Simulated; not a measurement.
## Electronic structure of C2H3AlF (charge +1) in real space

Input file:

```
crystal:
  periodic: [false, false, false]
  atoms:
    - {symbol: C, position_ang: [-0.055473, -2.677675, -1.305312]}
    - {symbol: C, position_ang: [-0.506420, -2.518453, -2.440989]}
    - {symbol: Al, position_ang: [-0.170964, -0.349906, -1.885562]}
    - {symbol: F, position_ang: [0.452172, -0.071124, -0.379550]}
    - {symbol: H, position_ang: [0.345427, -2.803937, -0.297644]}
    - {symbol: H, position_ang: [-0.918354, -2.590804, -3.450835]}
    - {symbol: H, position_ang: [-0.645436, 0.414246, -3.155761]}
basis:
  gaussian:
    orbitals: def2-TZVPD
total_charge: 1
hamiltonian:
  xc: pbe0
output:
  forces: true
  orbitals: {seedname: orbitals}
```

Command:

```sh
dft run input.yaml --threads 1 --pin off --max-ram 2610MiB --events-out events.jsonl --progress --plain --runs-dir runs
```

Geometry: BLYP-D3(BJ)/def2-SVP.

Level of theory: isolated molecule in a Gaussian basis; Kohn-Sham density functional theory, functional PBE0.

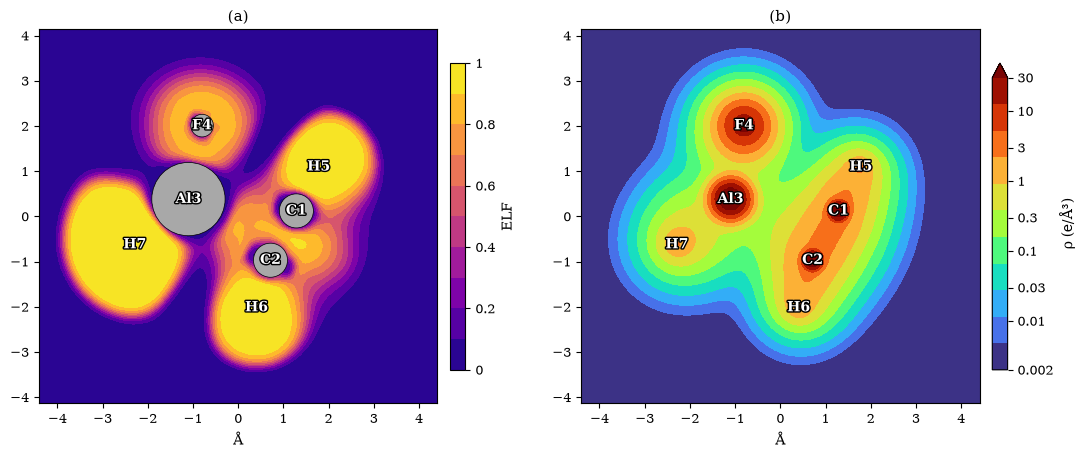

Figure 1. (a) ELF; (b) electron density on the molecular plane. Grey discs cover the atomic cores in the ELF map.

Question: Describe what can be read from this map.

Answer:
- The section cuts through C, Al, F and H sites.
- C–C (1.23 Å): the density is about 2.7 e/Å³ at the midpoint; the ELF peaks at about 0.85 between the atoms: a short, multiple covalent bond.
- Al–F (1.65 Å): the density is about 0.91 e/Å³ at the midpoint; the ELF peaks at about 0.85 in the valence shell of F, 0.6 Å from its nucleus, and is about 0.35 at the midpoint.
- C–Al (2.26 Å): ρ at the midpoint is about 0.36 e/Å³, with its minimum of 0.28 e/Å³ about 1.4 Å from C; the ELF peaks at about 0.80 in the valence shell of C, 0.8 Å from its nucleus, and is about 0.75 at the midpoint.
- C–H (1.09 Å): ρ is about 2.1 e/Å³ halfway; the ELF climbs to about 1 towards the hydrogen, as it does in any bond to H (an ordinary covalent bond to hydrogen).
- C–Al (2.40 Å): ρ is about 0.32 e/Å³ halfway, with its minimum of 0.25 e/Å³ about 1.5 Å from C; the ELF peaks at about 0.75 in the valence shell of C, 0.7 Å from its nucleus, and is about 0.70 at the midpoint.
- The ELF also peaks beside F4, away from the bonds: lone-pair regions.

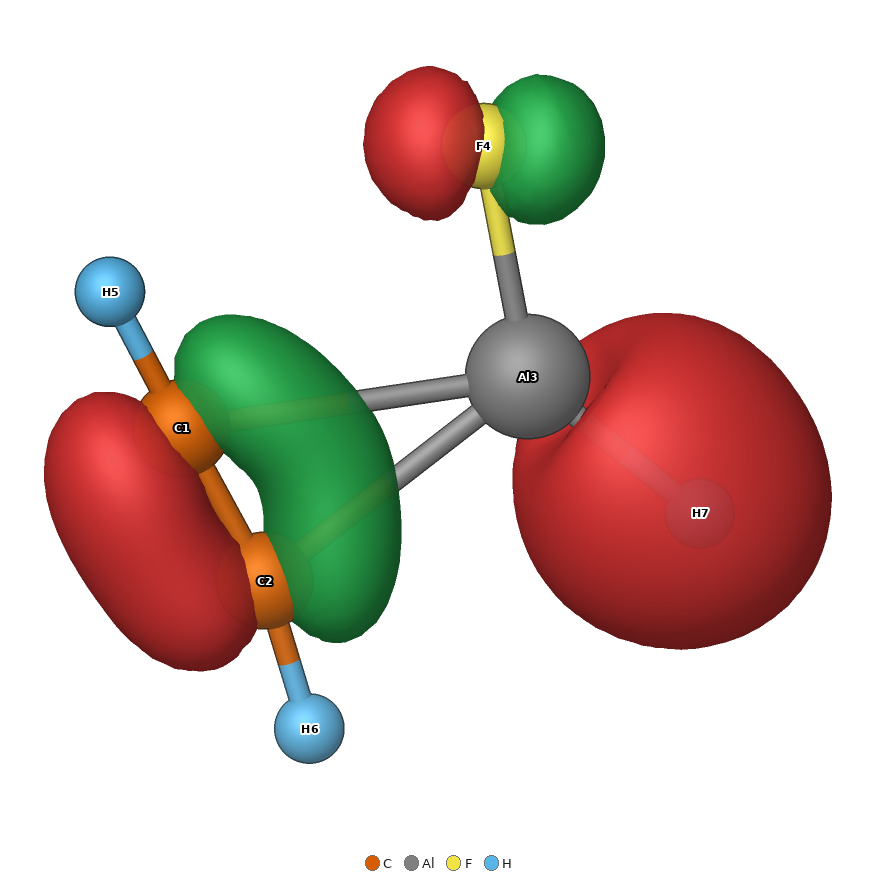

Figure 2. The HOMO at ±0.15 Å⁻³ᐟ² (green and red are the two phases), seen at a tilt.

Question: Where does this orbital lie, and at what energy?

Answer: Its weight (Hirshfeld) is mainly on H7 (about 35 %), Al3 (about 30 %), C1 (about 15 %), C2 (about 15 %) and F4 (about 10 %); it is symmetric in the molecular plane (an in-plane orbital: σ, lone-pair or in-plane π type). Its energy is −15.40 eV.

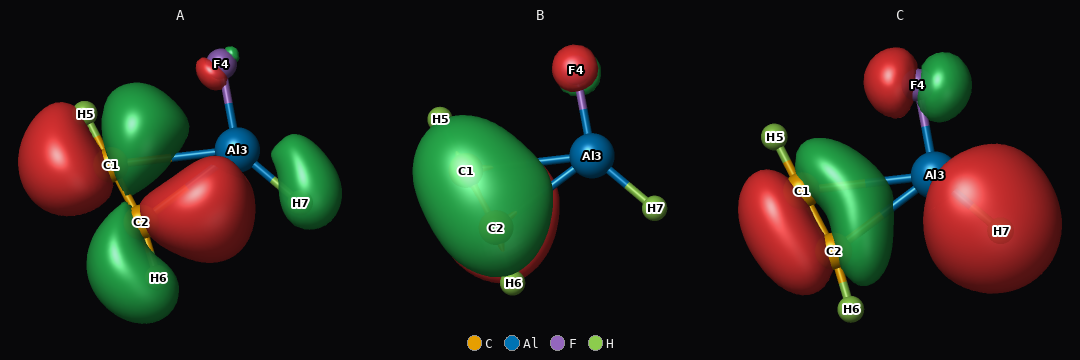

Figure 3. Three frontier orbitals at ±0.1 Å⁻³ᐟ² (green and red are the two phases), in no order.

Question: Order the three orbitals by energy and name them.

Answer: B is the HOMO−1 (−15.74 eV). Its weight (Hirshfeld) is mainly on C2 (about 45 %) and C1 (about 45 %); it changes sign across the molecular plane (π type); π-bonding across C1–C2. C is the HOMO (−15.40 eV). Its weight (Hirshfeld) is mainly on H7 (about 35 %), Al3 (about 30 %), C1 (about 15 %), C2 (about 15 %) and F4 (about 10 %); it is symmetric in the molecular plane (an in-plane orbital: σ, lone-pair or in-plane π type). A is the LUMO (−7.46 eV). It lies mainly on C1 (about 40 %), C2 (about 25 %), Al3 (about 20 %) and H6 (about 5 %); it is symmetric in the molecular plane (an in-plane orbital: σ, lone-pair or in-plane π type).

Question: What is the HOMO–LUMO gap?

Answer: 7.94 eV between the orbital energies.

The run behind this (7 atoms in its input) took 17 s of wall time on one thread of AMD EPYC (Zen 3). The host was shared, so the time is rough. The program was a development build.
